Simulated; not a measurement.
## Electronic structure of C₅H₁₅AlS (Al(SMe2)Me3) in real space

The calculation's input:

```
crystal:
  periodic: [false, false, false]
  atoms:
    - {symbol: Al, position_ang: [-0.469133, 0.115675, -0.969277]}
    - {symbol: S, position_ang: [-0.411656, -0.006591, 1.554539]}
    - {symbol: C, position_ang: [0.884738, 1.199913, 1.972900]}
    - {symbol: C, position_ang: [0.470908, -1.571772, 1.839490]}
    - {symbol: H, position_ang: [1.786807, 1.031645, 1.353901]}
    - {symbol: H, position_ang: [1.127456, 1.136873, 3.051212]}
    - {symbol: H, position_ang: [0.467960, 2.199511, 1.746699]}
    - {symbol: H, position_ang: [1.379004, -1.628801, 1.208304]}
    - {symbol: H, position_ang: [0.730446, -1.670490, 2.911210]}
    - {symbol: H, position_ang: [-0.225878, -2.381203, 1.551612]}
    - {symbol: C, position_ang: [1.478811, 0.072517, -1.402840]}
    - {symbol: H, position_ang: [1.604527, -0.012274, -2.506408]}
    - {symbol: H, position_ang: [2.027739, -0.795718, -0.974298]}
    - {symbol: H, position_ang: [2.025689, 0.994202, -1.105302]}
    - {symbol: C, position_ang: [-1.400007, 1.864967, -1.147455]}
    - {symbol: H, position_ang: [-1.536507, 2.119268, -2.222330]}
    - {symbol: H, position_ang: [-0.836654, 2.714375, -0.702483]}
    - {symbol: H, position_ang: [-2.414699, 1.863341, -0.694521]}
    - {symbol: C, position_ang: [-1.506567, -1.551902, -1.296489]}
    - {symbol: H, position_ang: [-1.747375, -1.641828, -2.379451]}
    - {symbol: H, position_ang: [-2.480583, -1.572436, -0.761068]}
    - {symbol: H, position_ang: [-0.955015, -2.479282, -1.027935]}
basis:
  gaussian: {orbitals: def2-TZVP, initial_orbitals: start.molden}
hamiltonian: {xc: pbe0, dispersion: d4}
scf: {omitted_lower_state_checks: [starts]}
output: {orbitals: {seedname: orbitals}}
```

Run with:

```sh
dft run in.yaml --threads 2 --pin off --events-out ev --progress --plain --max-ram 22528MiB --backend cuda --devices 0, --max-vram 18GiB
```

Geometry: PBE-D4/def2-SVP.

Theory: RKS PBE0-D4/def2-TZVP.

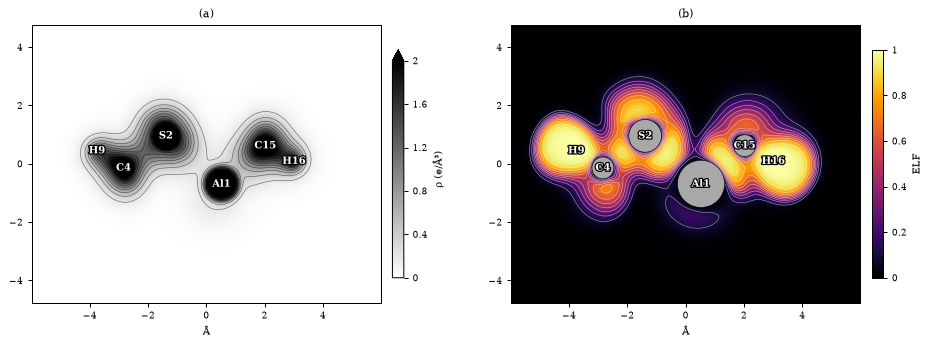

Figure 1. (a) electron density; (b) electron localisation function on the plane of atoms Al1, C15 and H16. Grey discs cover the atomic cores in the ELF map.

Question: What does the map show?

Answer:
- The section cuts through Al, S, C and H sites.
- C–S (1.82 Å): the density is about 1.2 e/Å³ at the midpoint; the ELF peaks at about 0.90 between the atoms (a shared electron pair).
- C–Al (1.99 Å): the density is about 0.68 e/Å³ at the midpoint; the ELF peaks at about 0.95 between the atoms (a shared but strongly polarised pair).
- Al–S (2.53 Å): ρ is about 0.38 e/Å³ halfway, with its minimum of 0.23 e/Å³ about 0.9 Å from Al; the ELF peaks at about 0.95 in the valence shell of S, 0.9 Å from its nucleus, and is about 0.90 at the midpoint.
- C–H (1.11 Å): ρ at the midpoint is about 2 e/Å³; the ELF climbs to about 1 towards the hydrogen, as it does in any bond to H; a covalent bond by its length.
- The ELF also peaks beside S2, away from the bonds: lone-pair regions.

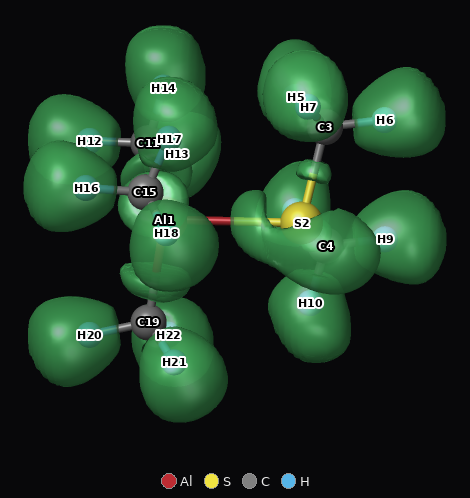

Figure 2. Isosurface of the ELF at 0.85 (green), seen at an oblique angle. Only the valence region is drawn (cores and ρ < 0.01 e/Å³ removed).

Question: Identify the bonds, lone pairs and shells in this picture.

Answer: The ELF exceeds this value in three regions between bonded Al–C atoms (shared pairs), two regions between bonded C–S atoms (shared pairs), 15 regions around hydrogen nuclei and one region on S in which the atom's valence shell and bonds are merged.

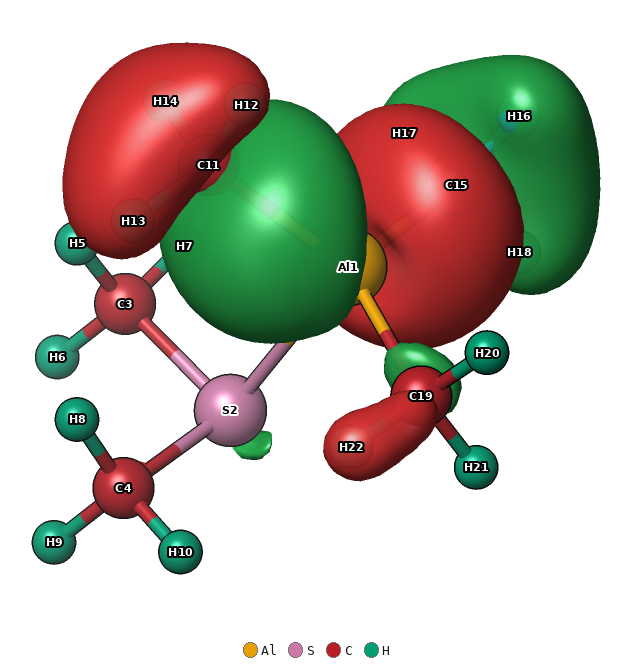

Figure 3. The HOMO at ±0.08 Å⁻³ᐟ² (green and red are the two phases), seen at an oblique angle.

Question: Describe this orbital and give its energy.

Answer: Its weight (Hirshfeld) is mainly on C15 (about 35 %), C11 (about 25 %) and Al1 (about 20 %). Its energy is −6.92 eV.

The PBE0-D4/def2-TZVP single point behind this (22 atoms in its input) needed 2 s of wall time on one NVIDIA H100 GPU, with 2 threads of AMD EPYC 7R13. The host and GPU were shared, and the program was a development build.
